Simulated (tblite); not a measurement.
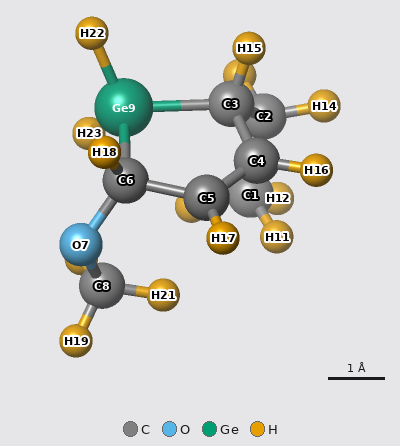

*The starting structure (ball-and-stick view, seen at a tilt; atoms are numbered from 1 in the order of the input). Sticks mark near contacts.*

# Geometry relaxation, with input and output: C7H14GeO

System: C7H14GeO.
Method: GFN2-xTB geometry optimisation, gas phase (tblite 0.8.0).

Input file
```
{"job": {"xc": "GFN2-xTB", "basis": "xTB", "kind": "relax"}, "charge": 0, "multiplicity": 1}
C     -1.648900     1.380100    -0.321200
C     -2.158600    -0.057700    -0.224400
C     -1.080900    -1.075400     0.259800
C     -0.427800    -0.660700     1.538000
C      0.910800    -0.603400     1.601800
C      1.685500    -0.941100     0.349200
O      2.666500     0.035600    -0.003400
C      2.117600     1.307200    -0.278900
Ge     0.362200    -1.310900    -1.013200
H     -0.852100     1.469500    -1.067100
H     -1.295900     1.747200     0.660400
H     -2.500200     2.031900    -0.640400
H     -2.547600    -0.381200    -1.195300
H     -3.002400    -0.088200     0.495400
H     -1.579000    -2.051000     0.406900
H     -1.023200    -0.459700     2.443900
H      1.423600    -0.338600     2.519400
H      2.220400    -1.900900     0.544700
H      2.931500     2.051600    -0.267900
H      1.677800     1.323700    -1.294300
H      1.364700     1.641600     0.475900
H      0.439700    -2.781800    -1.474600
H      0.311300    -0.310900    -2.192200
```

The first line tells a small driver script what to run in tblite; the rest is the geometry in Å.

Command:
```bash
OMP_NUM_THREADS=1 python <driver script> task.json out
```

Output
```
step      E/eV     max force
  0    -763.42628    1.484
  1    -763.54979    0.866
  2    -763.59882    0.687
  3    -763.62956    0.459
  4    -763.66960    0.462
  5    -763.69507    0.325
  6    -763.71388    0.246
  7    -763.72566    0.252
  8    -763.73580    0.238
  9    -763.74281    0.151
 10    -763.74747    0.122
 11    -763.75066    0.116
 12    -763.75334    0.124
 13    -763.75561    0.102
 14    -763.75746    0.090
 15    -763.75903    0.083
 16    -763.76051    0.090
 17    -763.76198    0.084
 18    -763.76342    0.073
 19    -763.76480    0.078
 20    -763.76614    0.094
 21    -763.76745    0.086
 22    -763.76878    0.083
 23    -763.77004    0.091
 24    -763.77107    0.080
 25    -763.77177    0.064
 26    -763.77224    0.041
 27    -763.77259    0.040
 28    -763.77290    0.036
 29    -763.77290    0.036
 30    -763.77305    0.035
 31    -763.77336    0.038
 32    -763.77352    0.041
 33    -763.77384    0.053
 34    -763.77425    0.048
 35    -763.77454    0.046
 36    -763.77487    0.041
 37    -763.77516    0.040
 38    -763.77541    0.031
 39    -763.77564    0.034
 40    -763.77587    0.034
 41    -763.77609    0.036
 42    -763.77631    0.031
 43    -763.77656    0.033
 44    -763.77685    0.038
 45    -763.77718    0.045
 46    -763.77751    0.053
 47    -763.77785    0.049
 48    -763.77820    0.044
 49    -763.77858    0.043
 50    -763.77899    0.050
 51    -763.77944    0.051
 52    -763.77990    0.046
 53    -763.78030    0.037
 54    -763.78065    0.039
 55    -763.78097    0.042
 56    -763.78128    0.037
 57    -763.78156    0.036
 58    -763.78182    0.042
 59    -763.78209    0.038
 60    -763.78235    0.044
 61    -763.78254    0.028
 62    -763.78265    0.022
 63    -763.78272    0.022
 64    -763.78281    0.023
 65    -763.78292    0.025
 66    -763.78305    0.027
 67    -763.78317    0.022
 68    -763.78327    0.029
 69    -763.78335    0.025
 70    -763.78345    0.023
 71    -763.78361    0.024
 72    -763.78372    0.022
 73    -763.78381    0.017
 74    -763.78388    0.018
 75    -763.78394    0.018
 76    -763.78401    0.024
 77    -763.78410    0.030
 78    -763.78422    0.031
 79    -763.78434    0.025
 80    -763.78445    0.021
 81    -763.78453    0.018
 82    -763.78460    0.017
 83    -763.78466    0.017
 84    -763.78470    0.011
 85    -763.78473    0.009
 86    -763.78475    0.010
 87    -763.78477    0.010
 88    -763.78480    0.009
 89    -763.78481    0.008
 90    -763.78483    0.008
 91    -763.78484    0.008
 92    -763.78485    0.007
 93    -763.78486    0.009
 94    -763.78487    0.010
 95    -763.78489    0.009
 96    -763.78490    0.008
 97    -763.78492    0.008
 98    -763.78493    0.006
 99    -763.78494    0.006
100    -763.78494    0.005
101    -763.78495    0.006
102    -763.78495    0.005
103    -763.78496    0.004
104    -763.78496    0.004
105    -763.78497    0.006
106    -763.78497    0.006
107    -763.78498    0.005
108    -763.78498    0.005
109    -763.78499    0.005
110    -763.78499    0.006
111    -763.78500    0.005
112    -763.78500    0.004
```

Trajectory as extended XYZ (Å, eV, eV/Å), 5 of the 12 frames kept, from step=0 to step=112
```
23
Properties=species:S:1:pos:R:3:forces:R:3 step=0 energy=-763.42628
C    -1.6489    1.3801   -0.3212   -0.6280   0.3620   0.0550
C    -2.1586   -0.0577   -0.2244   -0.1940  -0.2680   0.8090
C    -1.0809   -1.0754    0.2598   -1.3780   0.4210  -0.0250
C    -0.4278   -0.6607    1.5380    0.8680   0.0220   0.6720
C     0.9108   -0.6034    1.6018   -1.0750  -0.0660  -0.2150
C     1.6855   -0.9411    0.3492    1.0540   0.0320   0.7280
O     2.6665    0.0356   -0.0034    0.0090   0.1660   0.4520
C     2.1176    1.3072   -0.2789   -0.0090   0.3440   0.0570
Ge    0.3622   -1.3109   -1.0132   -0.1630  -0.4080  -1.4170
H    -0.8521    1.4695   -1.0671   -0.1510  -0.0130   0.2500
H    -1.2959    1.7472    0.6604   -0.1070  -0.2480  -0.5580
H    -2.5002    2.0319   -0.6404    0.7220  -0.4240   0.2270
H    -2.5476   -0.3812   -1.1953    0.1100   0.0170   0.0840
H    -3.0024   -0.0882    0.4954    0.2820   0.0850  -0.2940
H    -1.5790   -2.0510    0.4069   -0.0400   0.3320   0.0920
H    -1.0232   -0.4597    2.4439    0.1390  -0.0950  -0.6740
H     1.4236   -0.3386    2.5194    0.0920  -0.0030  -0.2740
H     2.2204   -1.9009    0.5447    0.1940   0.6900  -0.0360
H     2.9315    2.0516   -0.2679   -0.1070  -0.4610   0.0410
H     1.6778    1.3237   -1.2943   -0.0330   0.0210   0.3440
H     1.3647    1.6416    0.4759    0.3920  -0.4240  -0.4430
H     0.4397   -2.7818   -1.4746    0.0050   0.5520  -0.1160
H     0.3113   -0.3109   -2.1922    0.0170  -0.6340   0.2390
23
Properties=species:S:1:pos:R:3:forces:R:3 step=30 energy=-763.77305
C    -1.6909    1.3593   -0.2997   -0.0160  -0.0110   0.0000
C    -2.2322   -0.0570   -0.1657    0.0020  -0.0140   0.0050
C    -1.1404   -1.0595    0.2140    0.0010  -0.0050   0.0010
C    -0.4427   -0.6596    1.4807    0.0090  -0.0040  -0.0010
C     0.8769   -0.5965    1.5548   -0.0130   0.0100  -0.0110
C     1.7381   -0.9068    0.3599    0.0070   0.0020   0.0000
O     2.7161    0.0791    0.1137    0.0150  -0.0050  -0.0100
C     2.1842    1.3296   -0.2288    0.0120   0.0060   0.0070
Ge    0.3705   -1.3238   -1.0728   -0.0100   0.0030   0.0180
H    -0.8864    1.3893   -1.0347   -0.0260  -0.0030  -0.0030
H    -1.3005    1.7087    0.6540    0.0100  -0.0030  -0.0150
H    -2.4771    2.0397   -0.6186   -0.0020   0.0080  -0.0090
H    -2.6846   -0.3675   -1.1112   -0.0020   0.0070   0.0080
H    -3.0138   -0.0724    0.6002   -0.0090   0.0080  -0.0110
H    -1.6226   -2.0297    0.3820   -0.0110   0.0090  -0.0010
H    -1.0696   -0.4183    2.3296    0.0120  -0.0250   0.0210
H     1.3943   -0.2987    2.4566   -0.0120   0.0090  -0.0040
H     2.3249   -1.8102    0.5616   -0.0120  -0.0100   0.0030
H     3.0193    2.0263   -0.2610    0.0210   0.0050  -0.0210
H     1.7041    1.2908   -1.2167   -0.0030   0.0130   0.0070
H     1.4515    1.6735    0.5089    0.0070   0.0010   0.0170
H     0.4699   -2.7547   -1.5383    0.0040  -0.0030  -0.0090
H     0.3061   -0.5148   -2.3461    0.0170   0.0020   0.0070
23
Properties=species:S:1:pos:R:3:forces:R:3 step=61 energy=-763.78254
C    -1.7291    1.3326   -0.3453   -0.0030   0.0040  -0.0030
C    -2.2616   -0.0795   -0.1554    0.0030  -0.0190   0.0020
C    -1.1539   -1.0690    0.2111    0.0230  -0.0100  -0.0080
C    -0.4576   -0.6639    1.4772    0.0100   0.0110   0.0040
C     0.8602   -0.5674    1.5477    0.0190  -0.0070  -0.0010
C     1.7267   -0.8908    0.3614   -0.0020  -0.0130  -0.0250
O     2.7387    0.0585    0.1086   -0.0060  -0.0070   0.0010
C     2.2630    1.3431   -0.1865   -0.0090  -0.0050   0.0020
Ge    0.3620   -1.3009   -1.0786    0.0080   0.0120   0.0070
H    -0.9945    1.3530   -1.1496    0.0040   0.0000  -0.0130
H    -1.2507    1.6842    0.5659   -0.0030   0.0080   0.0080
H    -2.5355    2.0160   -0.6002   -0.0130   0.0100   0.0010
H    -2.7476   -0.4127   -1.0755   -0.0060  -0.0060  -0.0080
H    -3.0148   -0.0791    0.6382   -0.0100   0.0110   0.0020
H    -1.6220   -2.0469    0.3728    0.0020   0.0060   0.0040
H    -1.0830   -0.4423    2.3326   -0.0040   0.0040  -0.0010
H     1.3682   -0.2587    2.4508    0.0080   0.0070   0.0050
H     2.2879   -1.8094    0.5708   -0.0190  -0.0100   0.0080
H     3.1404    1.9669   -0.3511   -0.0180  -0.0060   0.0030
H     1.6474    1.3335   -1.0967   -0.0020   0.0040   0.0050
H     1.6684    1.7556    0.6367    0.0060  -0.0070   0.0000
H     0.4709   -2.7228   -1.5719    0.0070   0.0070   0.0040
H     0.3118   -0.4729   -2.3405    0.0070   0.0050   0.0010
23
Properties=species:S:1:pos:R:3:forces:R:3 step=81 energy=-763.78453
C    -1.7595    1.3284   -0.3719   -0.0090  -0.0040  -0.0040
C    -2.2699   -0.0887   -0.1537   -0.0050   0.0000   0.0000
C    -1.1464   -1.0602    0.2113    0.0010   0.0080   0.0110
C    -0.4486   -0.6411    1.4725    0.0010   0.0130   0.0040
C     0.8700   -0.5603    1.5451    0.0050  -0.0120   0.0030
C     1.7296   -0.9038    0.3599    0.0020  -0.0040   0.0040
O     2.7510    0.0336    0.0998    0.0120  -0.0100   0.0040
C     2.2792    1.3275   -0.1578    0.0100  -0.0090   0.0000
Ge    0.3660   -1.2856   -1.0830   -0.0010  -0.0070  -0.0110
H    -1.0574    1.3524   -1.2050    0.0010   0.0000   0.0040
H    -1.2515    1.6926    0.5188   -0.0070  -0.0070  -0.0050
H    -2.5841    2.0001   -0.5994   -0.0020   0.0080  -0.0030
H    -2.7667   -0.4410   -1.0610    0.0010   0.0000  -0.0050
H    -3.0119   -0.0849    0.6508   -0.0020   0.0050   0.0040
H    -1.6008   -2.0431    0.3829    0.0040   0.0020  -0.0050
H    -1.0740   -0.3994    2.3224   -0.0040  -0.0050   0.0020
H     1.3801   -0.2455    2.4453    0.0070  -0.0040  -0.0070
H     2.2748   -1.8313    0.5707    0.0030   0.0000   0.0070
H     3.1536    1.9371   -0.3767    0.0060   0.0160   0.0050
H     1.6050    1.3337   -1.0250   -0.0100   0.0070  -0.0020
H     1.7475    1.7427    0.7054   -0.0060   0.0120  -0.0020
H     0.4737   -2.6988   -1.5975   -0.0070  -0.0100  -0.0020
H     0.3354   -0.4375   -2.3315   -0.0020   0.0030  -0.0020
23
Properties=species:S:1:pos:R:3:forces:R:3 step=112 energy=-763.78500
C    -1.7739    1.3297   -0.3816    0.0000   0.0000   0.0000
C    -2.2740   -0.0891   -0.1528    0.0000  -0.0010   0.0010
C    -1.1434   -1.0520    0.2133    0.0000  -0.0010  -0.0020
C    -0.4420   -0.6327    1.4725    0.0000   0.0030  -0.0020
C     0.8776   -0.5657    1.5440    0.0010   0.0000   0.0010
C     1.7340   -0.9093    0.3568    0.0010  -0.0010   0.0000
O     2.7557    0.0287    0.0974    0.0010   0.0010   0.0000
C     2.2854    1.3258   -0.1483   -0.0010   0.0000   0.0000
Ge    0.3658   -1.2846   -1.0846   -0.0030   0.0010  -0.0010
H    -1.0689    1.3513   -1.2122    0.0000   0.0020  -0.0010
H    -1.2712    1.7044    0.5075    0.0000  -0.0030   0.0020
H    -2.6019    1.9947   -0.6170    0.0000  -0.0010  -0.0030
H    -2.7708   -0.4500   -1.0569    0.0000  -0.0010   0.0010
H    -3.0137   -0.0849    0.6539    0.0010   0.0010   0.0010
H    -1.5928   -2.0368    0.3878   -0.0010  -0.0010   0.0000
H    -1.0650   -0.3881    2.3233    0.0010  -0.0010   0.0000
H     1.3931   -0.2573    2.4432   -0.0010   0.0020   0.0020
H     2.2796   -1.8370    0.5654    0.0000  -0.0020   0.0010
H     3.1597    1.9367   -0.3657   -0.0010   0.0000   0.0000
H     1.6060    1.3411   -1.0117    0.0020  -0.0010  -0.0020
H     1.7576    1.7369    0.7196    0.0010  -0.0010   0.0010
H     0.4587   -2.6996   -1.5987   -0.0010   0.0010  -0.0010
H     0.3394   -0.4352   -2.3326    0.0000   0.0010  -0.0010
```

Key numbers

- outcome: converged
- total energy: −763.7850 eV
- hardware: 1 CPU thread, shared host
- wall time: 1.1 s
- peak memory: 0.19 GiB

Hardware used: one thread of AMD EPYC 7B13. The machine was shared with other jobs.
